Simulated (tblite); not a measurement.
# Run report: C₆H₁₃PSi, geometry relaxation (part 1 of 3)

System: C₆H₁₃PSi, SMILES CC#CP(C)[SiH](C)C.
Method: GFN2-xTB geometry optimisation, gas phase (tblite 0.8.0).

It belongs to a series of runs on one base structure; here: C2H5 replaced by SiHMe2.

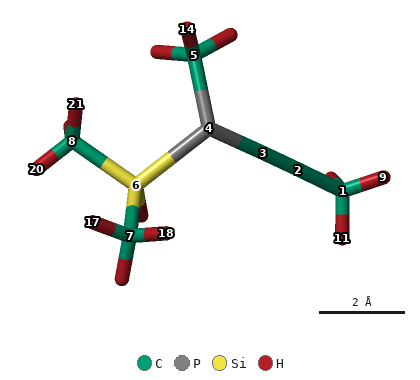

**Figure 1.** The structure as given in the input (stick view, seen at a tilt; atoms are numbered from 1 in the order of the input).

**Key numbers**

| quantity | value |
| --- | --- |
| outcome | converged |
| total energy | −643.4121 eV |
| hardware | 1 CPU thread, shared host |
| wall time | 1.8 s |
| peak memory | 0.18 GiB |

**The input**
```
{"job": {"kind": "relax", "xc": "GFN2-xTB", "basis": "xTB"}, "charge": 0, "multiplicity": 1}
C      4.173200    -0.969800     0.054300
C      2.832600    -0.322300     0.220700
C      1.762000     0.182600     0.370500
P      0.114500     0.935900     0.575400
C      0.030000     2.433100    -0.458600
Si    -1.368800    -0.621200     0.027300
C     -2.183200    -1.354700     1.547200
C     -2.600200     0.159100    -1.113100
H      4.883900    -0.442400     0.690500
H      4.394200    -1.024400    -1.008200
H      4.119500    -2.029600     0.421000
H     -0.421300     2.194700    -1.451500
H      1.050500     2.829900    -0.651100
H     -0.498200     3.280800     0.032900
H     -0.701000    -1.674500    -0.774000
H     -2.224800    -2.452900     1.478300
H     -3.222300    -0.968400     1.551600
H     -1.718400    -0.990900     2.481800
H     -2.146700     0.157300    -2.138100
H     -3.493700    -0.496700    -1.070600
H     -2.790500     1.191400    -0.786800
```

The first line tells a small driver script what to run in tblite; the rest is the geometry in Å.

Run as:
```bash
OMP_NUM_THREADS=1 python <driver script> task.json out
```

**Output**
```
step      E/eV     max force
  0    -642.47853    2.787
  1    -642.64325    5.615
  2    -642.91351    1.145
  3    -643.01880    1.046
  4    -643.14109    0.616
  5    -643.15799    0.380
  6    -643.17336    0.371
  7    -643.18362    0.329
  8    -643.19704    0.312
  9    -643.21211    0.333
 10    -643.22694    0.233
 11    -643.23481    0.190
 12    -643.23845    0.149
 13    -643.24161    0.137
 14    -643.24582    0.155
 15    -643.25050    0.163
 16    -643.25436    0.153
 17    -643.25715    0.132
 18    -643.25972    0.140
 19    -643.26259    0.144
 20    -643.26495    0.093
 21    -643.26650    0.088
 22    -643.26780    0.112
 23    -643.26951    0.135
 24    -643.27212    0.154
 25    -643.27554    0.158
 26    -643.27904    0.158
 27    -643.28172    0.103
 28    -643.28364    0.116
 29    -643.28558    0.124
 30    -643.28782    0.127
 31    -643.29029    0.148
 32    -643.29301    0.147
 33    -643.29614    0.153
 34    -643.29958    0.164
 35    -643.30300    0.157
 36    -643.30622    0.138
 37    -643.30905    0.117
 38    -643.31119    0.105
 39    -643.31158    0.227
 40    -643.31389    0.101
 41    -643.31510    0.094
 42    -643.31810    0.116
 43    -643.32060    0.171
 44    -643.32431    0.175
 45    -643.32698    0.104
 46    -643.32786    0.129
 47    -643.32923    0.081
 48    -643.32995    0.067
 49    -643.33210    0.078
 50    -643.33289    0.086
 51    -643.33439    0.079
 52    -643.33551    0.067
 53    -643.33684    0.081
 54    -643.33789    0.081
 55    -643.33874    0.073
 56    -643.33935    0.053
 57    -643.33995    0.071
 58    -643.34071    0.093
 59    -643.34168    0.114
 60    -643.34277    0.075
 61    -643.34330    0.056
 62    -643.34377    0.058
 63    -643.34436    0.058
 64    -643.34494    0.055
 65    -643.34548    0.052
 66    -643.34608    0.070
 67    -643.34696    0.107
 68    -643.34817    0.121
 69    -643.34950    0.096
 70    -643.35054    0.068
 71    -643.35125    0.053
 72    -643.35180    0.061
 73    -643.35233    0.055
 74    -643.35269    0.034
 75    -643.35301    0.032
 76    -643.35330    0.041
 77    -643.35363    0.045
 78    -643.35393    0.038
 79    -643.35424    0.037
 80    -643.35460    0.041
 81    -643.35512    0.068
 82    -643.35572    0.071
 83    -643.35628    0.053
 84    -643.35672    0.055
 85    -643.35714    0.054
 86    -643.35763    0.070
 87    -643.35839    0.085
 88    -643.35926    0.072
 89    -643.36037    0.062
 90    -643.36124    0.070
 91    -643.36245    0.065
 92    -643.36302    0.061
 93    -643.36363    0.058
 94    -643.36427    0.063
 95    -643.36496    0.069
 96    -643.36576    0.072
 97    -643.36669    0.062
 98    -643.36770    0.074
 99    -643.36840    0.137
100    -643.36868    0.165
101    -643.37051    0.066
102    -643.37128    0.045
103    -643.37237    0.055
104    -643.37256    0.040
105    -643.37283    0.039
106    -643.37314    0.041
107    -643.37338    0.040
108    -643.37367    0.055
109    -643.37397    0.093
110    -643.37438    0.049
111    -643.37516    0.073
112    -643.37562    0.058
113    -643.37583    0.064
114    -643.37608    0.025
115    -643.37622    0.025
116    -643.37650    0.040
117    -643.37673    0.040
118    -643.37712    0.034
119    -643.37754    0.050
120    -643.37811    0.055
121    -643.37873    0.065
122    -643.37934    0.056
123    -643.37977    0.050
124    -643.38007    0.043
125    -643.38033    0.047
126    -643.38055    0.069
127    -643.38093    0.040
128    -643.38135    0.034
129    -643.38151    0.030
130    -643.38165    0.024
131    -643.38176    0.023
132    -643.38184    0.023
133    -643.38188    0.015
134    -643.38193    0.017
135    -643.38201    0.023
136    -643.38215    0.025
137    -643.38237    0.033
138    -643.38266    0.042
139    -643.38302    0.052
140    -643.38342    0.049
141    -643.38380    0.036
142    -643.38413    0.044
143    -643.38438    0.064
144    -643.38467    0.053
145    -643.38497    0.041
146    -643.38533    0.049
147    -643.38567    0.059
148    -643.38617    0.060
149    -643.38663    0.043
150    -643.38708    0.047
151    -643.38757    0.050
152    -643.38823    0.056
153    -643.38915    0.063
154    -643.39038    0.060
155    -643.39111    0.145
156    -643.39141    0.127
157    -643.39348    0.098
158    -643.39426    0.053
159    -643.39562    0.073
160    -643.39650    0.073
161    -643.39760    0.070
162    -643.39833    0.048
163    -643.39883    0.057
164    -643.39929    0.060
165    -643.39976    0.056
166    -643.40024    0.049
167    -643.40068    0.075
168    -643.40103    0.081
169    -643.40161    0.096
170    -643.40216    0.051
171    -643.40253    0.045
172    -643.40268    0.037
173    -643.40280    0.029
174    -643.40290    0.031
175    -643.40298    0.022
176    -643.40303    0.016
177    -643.40308    0.018
178    -643.40317    0.026
179    -643.40331    0.042
180    -643.40349    0.033
181    -643.40369    0.039
182    -643.40391    0.032
183    -643.40416    0.037
184    -643.40450    0.062
185    -643.40489    0.062
186    -643.40523    0.041
187    -643.40548    0.038
188    -643.40567    0.040
189    -643.40587    0.036
190    -643.40609    0.036
191    -643.40633    0.039
192    -643.40662    0.043
193    -643.40694    0.045
194    -643.40726    0.039
195    -643.40749    0.030
196    -643.40763    0.026
197    -643.40774    0.018
198    -643.40784    0.018
199    -643.40793    0.020
200    -643.40803    0.027
201    -643.40813    0.028
202    -643.40824    0.024
203    -643.40838    0.025
204    -643.40854    0.030
205    -643.40870    0.030
206    -643.40887    0.030
207    -643.40903    0.022
208    -643.40917    0.019
209    -643.40926    0.021
210    -643.40933    0.020
211    -643.40939    0.019
212    -643.40944    0.022
213    -643.40950    0.021
214    -643.40957    0.023
215    -643.40966    0.023
216    -643.40978    0.031
217    -643.40993    0.032
218    -643.41010    0.037
219    -643.41031    0.036
220    -643.41057    0.039
221    -643.41082    0.038
222    -643.41103    0.033
223    -643.41124    0.032
224    -643.41145    0.031
225    -643.41166    0.048
226    -643.41186    0.042
227    -643.41199    0.029
228    -643.41203    0.026
229    -643.41209    0.017
230    -643.41212    0.016
231    -643.41214    0.011
232    -643.41215    0.007
```

**Trajectory as extended XYZ (Å, eV, eV/Å), 23 of the 233 frames kept, from step=0 to step=232**
```
21
Properties=species:S:1:pos:R:3:forces:R:3 step=0 energy=-642.47853
C     4.1732   -0.9698    0.0543   -1.6770  -0.4470   0.7650
C     2.8326   -0.3223    0.2207    2.2470  -1.1900  -0.2790
C     1.7620    0.1826    0.3705   -2.5080   1.1560  -0.3730
P     0.1145    0.9359    0.5754    1.4270  -0.4470   2.1940
C     0.0300    2.4331   -0.4586    0.4200   0.8330  -1.5280
Si   -1.3688   -0.6212    0.0273    1.6550  -0.6400  -0.5360
C    -2.1832   -1.3547    1.5472   -0.7140   0.2990   0.5520
C    -2.6002    0.1591   -1.1131   -0.3990   0.0250  -0.8850
H     4.8839   -0.4424    0.6905    0.1350   0.0140  -0.4860
H     4.3942   -1.0244   -1.0082    0.3430   0.3310   0.1350
H     4.1195   -2.0296    0.4210   -0.0940   0.8510  -0.2020
H    -0.4213    2.1947   -1.4515    0.1690   0.4140   0.6100
H     1.0505    2.8299   -0.6511   -0.4220  -0.4290   0.1100
H    -0.4982    3.2808    0.0329    0.0130  -0.8990  -0.2180
H    -0.7010   -1.6745   -0.7740   -0.0630  -0.1090   0.1220
H    -2.2248   -2.4529    1.4783    0.1030   0.6290   0.3460
H    -3.2223   -0.9684    1.5516    0.4420  -0.4200   0.1970
H    -1.7184   -0.9909    2.4818   -0.1810  -0.5790  -0.4790
H    -2.1467    0.1573   -2.1381   -0.8410   0.1630   0.8070
H    -3.4937   -0.4967   -1.0706    0.3120   0.9420  -0.4380
H    -2.7905    1.1914   -0.7868   -0.3680  -0.4990  -0.4130
21
Properties=species:S:1:pos:R:3:forces:R:3 step=11 energy=-643.23481
C     4.0821   -0.9550    0.0671   -0.0490  -0.0050   0.0190
C     2.7924   -0.3187    0.2245    0.1110  -0.0130  -0.0630
C     1.7088    0.2098    0.2424   -0.1710   0.0060   0.0830
P     0.2136    0.9613    0.7699   -0.0540  -0.0330   0.1110
C     0.0879    2.3683   -0.4517   -0.0180  -0.1560   0.0190
Si   -1.2620   -0.5968    0.0045   -0.0290   0.0180   0.0340
C    -2.1603   -1.3161    1.5374   -0.0130   0.0750  -0.0600
C    -2.5836    0.1733   -1.1483    0.0120  -0.0310   0.0390
H     4.8322   -0.4093    0.6436   -0.0160  -0.0680  -0.0340
H     4.3763   -0.9613   -0.9841    0.0100  -0.0560   0.0580
H     4.0174   -1.9816    0.4385    0.0820   0.0980  -0.0810
H    -0.3746    2.0792   -1.3895   -0.0300  -0.0550  -0.0720
H     1.0814    2.7613   -0.6548    0.0120   0.0080   0.0930
H    -0.5133    3.1383    0.0262   -0.0220   0.0920  -0.0860
H    -0.6333   -1.7107   -0.7295    0.0630   0.0250  -0.0240
H    -2.1925   -2.4016    1.4989    0.0460   0.0570  -0.0080
H    -3.1899   -0.9692    1.5585    0.0070   0.0040   0.0520
H    -1.6974   -1.0298    2.4791    0.0330  -0.0080  -0.0980
H    -2.2534    0.2251   -2.1832    0.0110   0.0350   0.0800
H    -3.4893   -0.4252   -1.1247    0.0090  -0.0100  -0.0310
H    -2.8512    1.1757   -0.8256    0.0060   0.0170  -0.0330
21
Properties=species:S:1:pos:R:3:forces:R:3 step=21 energy=-643.26650
C     4.0611   -0.9415    0.0479   -0.0250   0.0040   0.0120
C     2.7699   -0.3057    0.2064   -0.0140  -0.0140   0.0240
C     1.6696    0.1788    0.3093   -0.0010   0.0550   0.0410
P     0.1826    0.9594    0.8328   -0.0380  -0.0400  -0.0170
C     0.0785    2.3214   -0.4375    0.0360  -0.0570  -0.0050
Si   -1.2661   -0.5780   -0.0009    0.0220   0.0200   0.0480
C    -2.1522   -1.2951    1.5267    0.0080  -0.0090   0.0000
C    -2.5843    0.1881   -1.1523    0.0040  -0.0120   0.0080
H     4.8108   -0.4013    0.6278   -0.0040   0.0000  -0.0120
H     4.3724   -0.9605   -0.9972   -0.0560   0.0100   0.0070
H     4.0013   -1.9649    0.4209    0.0290   0.0020  -0.0350
H    -0.3304    1.9770   -1.3835    0.0460   0.0000  -0.0330
H     1.0854    2.7021   -0.5939   -0.0200   0.0850  -0.0080
H    -0.5502    3.1208   -0.0449    0.0340  -0.0510  -0.0260
H    -0.5716   -1.6615   -0.7243   -0.0200   0.0330  -0.0290
H    -2.1710   -2.3789    1.4771   -0.0210   0.0000   0.0520
H    -3.1815   -0.9532    1.5911    0.0370  -0.0010   0.0130
H    -1.6454   -1.0079    2.4439   -0.0240  -0.0490   0.0030
H    -2.2379    0.2574   -2.1791   -0.0040   0.0330   0.0110
H    -3.4809   -0.4235   -1.1475   -0.0020  -0.0120  -0.0380
H    -2.8691    1.1839   -0.8236    0.0140   0.0030  -0.0150
21
Properties=species:S:1:pos:R:3:forces:R:3 step=32 energy=-643.29301
C     4.0170   -0.9291    0.0325    0.0260   0.0120   0.0020
C     2.7291   -0.3173    0.2732   -0.0850  -0.0010   0.0430
C     1.6440    0.1822    0.4378    0.0430  -0.0230  -0.0480
P     0.1469    0.9877    0.8805   -0.0660  -0.0910  -0.0440
C     0.1106    2.2766   -0.4643   -0.0090   0.0040   0.0230
Si   -1.2748   -0.5705    0.0175    0.0600   0.0440  -0.0480
C    -2.1387   -1.3095    1.5520    0.0450   0.0040  -0.0560
C    -2.5776    0.2063   -1.1548    0.0310  -0.0060   0.0380
H     4.7843   -0.3892    0.5856    0.0700   0.0440  -0.0210
H     4.2557   -0.9085   -1.0304    0.0150   0.0290  -0.0180
H     4.0198   -1.9643    0.3691   -0.0790  -0.0530   0.0190
H    -0.1636    1.8590   -1.4316    0.0510   0.0530   0.0450
H     1.0954    2.7371   -0.5331   -0.0530   0.0130   0.0180
H    -0.6150    3.0353   -0.1678    0.0330  -0.0240  -0.1200
H    -0.5514   -1.5920   -0.7786   -0.0820   0.0330   0.1170
H    -2.1939   -2.3920    1.5015   -0.0320   0.0130  -0.0480
H    -3.1520   -0.9282    1.6431    0.0220  -0.0340   0.0350
H    -1.5990   -1.0542    2.4601   -0.0210   0.0040  -0.0030
H    -2.1897    0.3241   -2.1632    0.0080   0.0010   0.0350
H    -3.4601   -0.4239   -1.2190    0.0270   0.0140   0.0130
H    -2.8958    1.1874   -0.8107   -0.0030  -0.0370   0.0180
21
Properties=species:S:1:pos:R:3:forces:R:3 step=42 energy=-643.31810
C     3.9641   -0.9076    0.0233    0.0330  -0.0040  -0.0290
C     2.6897   -0.3182    0.3656   -0.0270   0.0520  -0.0490
C     1.6019    0.1762    0.5220    0.0480   0.0000   0.0080
P     0.1079    1.0131    0.9073   -0.0160   0.0620   0.0270
C     0.1517    2.2352   -0.4951   -0.0460   0.0250  -0.0720
Si   -1.2803   -0.5476    0.0431   -0.0530  -0.0340  -0.0970
C    -2.1226   -1.3234    1.5658    0.0020   0.0060  -0.0200
C    -2.5634    0.2326   -1.1415   -0.0060   0.0050   0.0080
H     4.7759   -0.3781    0.5194    0.0150   0.0250   0.0630
H     4.1125   -0.8368   -1.0536    0.0360  -0.0350  -0.0590
H     3.9957   -1.9558    0.3149   -0.0310  -0.0360   0.0320
H     0.0978    1.7449   -1.4664    0.0570   0.0260   0.0510
H     1.0798    2.7998   -0.4279   -0.0020   0.0250  -0.0050
H    -0.6851    2.9269   -0.3950    0.0330  -0.0580   0.0070
H    -0.5733   -1.5721   -0.7544    0.0010  -0.0170   0.0560
H    -2.2223   -2.3981    1.4597   -0.0270  -0.0010  -0.0160
H    -3.1159   -0.9118    1.7155   -0.0050  -0.0140   0.0190
H    -1.5433   -1.1311    2.4644   -0.0090  -0.0210   0.0090
H    -2.1277    0.4169   -2.1205   -0.0290   0.0080   0.0420
H    -3.4138   -0.4289   -1.2820    0.0300   0.0290   0.0150
H    -2.9381    1.1813   -0.7652   -0.0050  -0.0430   0.0080
```

Hardware: one thread of Arm Neoverse V2. The machine was shared with other jobs.
